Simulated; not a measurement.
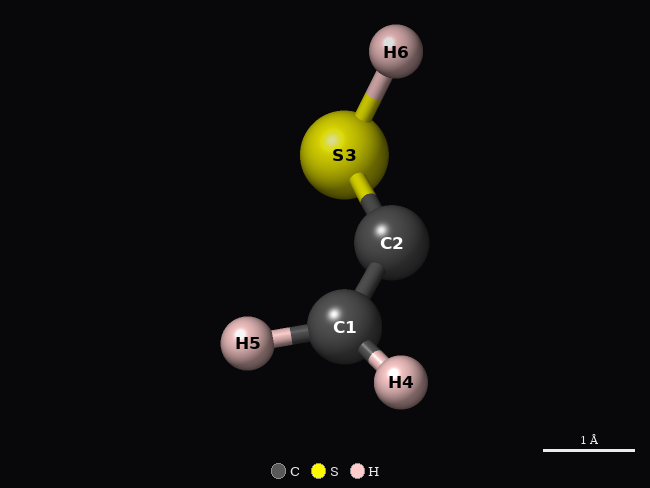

Atoms carry their numbers in the input. The species is neutral and a spin doublet. Computed geometry: PBE0-D4/def2-TZVP optimisation. No frequency run is at hand to confirm it as a minimum.

Give these bond angles: C2–C1–H4, C2–C1–H5, H4–C1–H5, C1–C2–S3, C2–S3–H6.

```json
{"angle": "C2–C1–H4", "degrees": "121.0"}
{"angle": "C2–C1–H5", "degrees": "122.1"}
{"angle": "H4–C1–H5", "degrees": "116.9"}
{"angle": "C1–C2–S3", "degrees": "136.3"}
{"angle": "C2–S3–H6", "degrees": "97.4"}
```

Timing: the PBE0-D4/def2-TZVP relaxation behind this (6 atoms in its input) took 19 s of wall time on 2 threads of Arm Neoverse V2. The host was shared, so the time is rough. The program was a development build.
